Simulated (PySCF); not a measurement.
C4H11N, SMILES `CC(C)(C)N`.

PySCF calculation, B3LYP/6-31G*, gas phase; geometry: GFN2-xTB. No frequency check shows the geometry to be a minimum.

Geometry (Å), atoms numbered from 1:

```
C1      -1.2525   -0.7935    0.3673
C2       0.0000   -0.0040   -0.0195
C3      -0.0010    1.3560    0.6992
C4       1.2536   -0.7919    0.3674
N5      -0.0001    0.1350   -1.4726
H6      -2.1494   -0.2325    0.1133
H7      -1.2719   -1.7352   -0.1739
H8      -1.2620   -0.9971    1.4347
H9       0.8823    1.9317    0.4255
H10     -0.0006    1.2196    1.7777
H11     -0.8849    1.9306    0.4255
H12      1.2742   -1.7336   -0.1739
H13      1.2633   -0.9955    1.4347
H14      2.1498   -0.2296    0.1133
H15      0.8194    0.6492   -1.7778
H16     -0.8202    0.6481   -1.7778
```

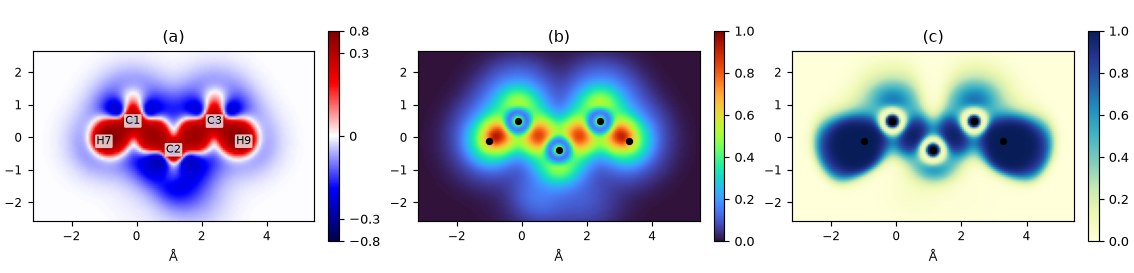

Three fields in the plane of C1, C2, C3, H7 and H9. (a): red positive, blue negative.

The panels show, in some order, the localised orbital locator (LOL), deformation density and electron localisation function (ELF). Which is which?

Answer. (a) is the deformation density: it has both signs, with gains where valence electrons gather and losses around them. (b) is the localised orbital locator (LOL): it runs from 0 to 1, peaks where electrons are localised, as in bonds, and fades smoothly outside. (c) is the electron localisation function (ELF): it runs from 0 to 1 and is close to 1 over wide basins that fill the valence regions.

Run time: the PySCF run behind this (16 atoms in its input) needed 4.9 s of wall time on one thread of AMD EPYC 9R45 (Zen 5). The host was shared with other jobs, which can slow a run.
